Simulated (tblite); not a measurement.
**Polarizability calculation, with input and output: CH5ClSeSn**

System: CH5ClSeSn.
Method: GFN1-xTB, R-SCC (tblite 0.8.0).

The geometry comes from this level: PBE0-D4/def2-TZVP.

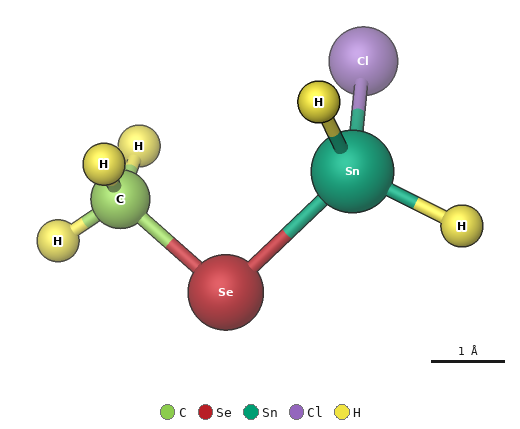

**Figure 1.** The structure (ball-and-stick view, seen at a tilt). Sticks mark near contacts. Bond lengths as drawn: Cl–Sn 2.34 Å, C–H 1.09 Å, C–Se 1.96 Å, H–Sn 1.70 Å and Se–Sn 2.50 Å.

## Input (xtb_job.py)
```python
import json
import numpy as np
from tblite.interface import Calculator
from tblite.library import ffi
from tblite.interface import symbols_to_numbers

symbols = list(map(str, np.loadtxt("geom.xyz", skiprows=2, usecols=0, dtype=str, ndmin=1)))
numbers = np.array(symbols_to_numbers(symbols))
positions = np.loadtxt("geom.xyz", skiprows=2, usecols=(1, 2, 3), ndmin=2) / 0.529177210903

def dipole(field):
    calculator = Calculator("GFN1-xTB", numbers, positions, charge=0, uhf=0)
    calculator.set("verbosity", 0)
    calculator.set("accuracy", 0.01)
    calculator.add("electric-field", ffi.new("double[3]", list(field)))
    return calculator.singlepoint()

F = 0.001  # field step, atomic units
wfn = dipole([0.0, 0.0, 0.0])
alpha = np.array([(dipole(F * v).get('dipole') - dipole(-F * v).get('dipole')) / (2 * F) for v in np.eye(3)])
print(f"E = {wfn.get('energy'):.8f} Eh")
print("polarizability tensor (bohr^3)")
for row in alpha:
    print("".join(f"{v:12.4f}" for v in row))
w = np.linalg.eigvalsh((alpha + alpha.T) / 2)
print("principal values", np.round(w, 3), " isotropic %.3f" % w.mean())
out = {k: np.asarray(wfn.get(k)).tolist() for k in ("energy", "gradient", "charges", "dipole", "orbital-energies", "orbital-occupations")}
out.update(symbols=symbols, positions=(positions * 0.529177210903).tolist(), alpha=alpha.tolist())
json.dump(out, open("results.json", "w"))
```

## File geom.xyz
```
9

C     -0.973300     0.663300    -1.206500
Se    -0.683000    -1.224600    -0.765200
Sn     0.790200    -0.815100     1.214000
Cl     2.633500     0.420600     0.465900
H     -1.575900     0.667700    -2.113100
H     -0.020600     1.152100    -1.398300
H     -1.514100     1.165700    -0.407300
H      0.054200     0.209000     2.360100
H      1.377400    -2.284800     1.833400
```

Launch command:
```bash
python xtb_job.py
```

## Log
```
E = -14.94579614 Eh
polarizability tensor (bohr^3)
    129.3847      4.6208     17.7361
      4.6213    116.0190     -6.8699
     17.7353     -6.8702    124.1244
principal values [103.442 121.366 144.721]  isotropic 123.176
```

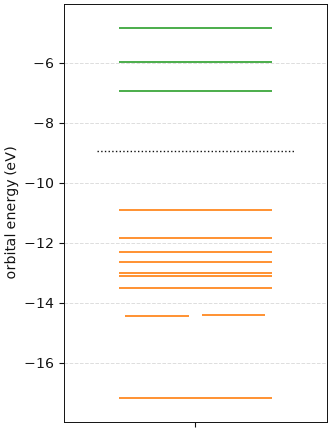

**Figure 2.** Orbital energies near the frontier; the dotted line parts filled from empty levels, and levels within 0.02 eV of each other stand side by side. Highest filled −10.90 eV, lowest empty −6.96 eV, 3.94 eV apart.

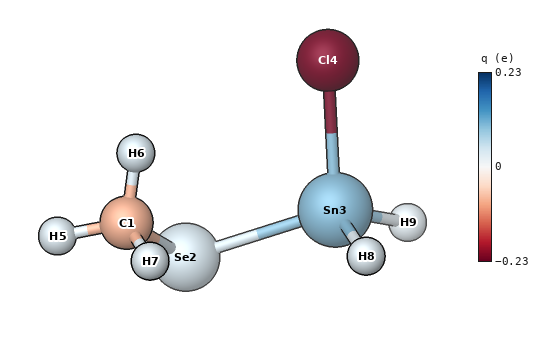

**Figure 3.** Mulliken charges, as the colour of each atom (ball-and-stick view, seen at a tilt; atoms are numbered from 1 in the order of the input). By element: C −0.08, Se +0.04, Sn +0.10, Cl −0.22 and H +0.03 to +0.04 e.

## Results in brief

```csv
quantity,value
outcome,converged
total energy,−14.945796 hartree
basis functions,41
largest force,0.682 eV/Å
HOMO,−10.90 eV
LUMO,−6.96 eV
dipole moment,3.39 D
hardware,"1 thread of Intel Xeon @ 2.50GHz (Skylake/Cascade Lake), 189 GiB of memory available, shared host"
wall time,0.53 s
peak memory,0.068 GiB
```
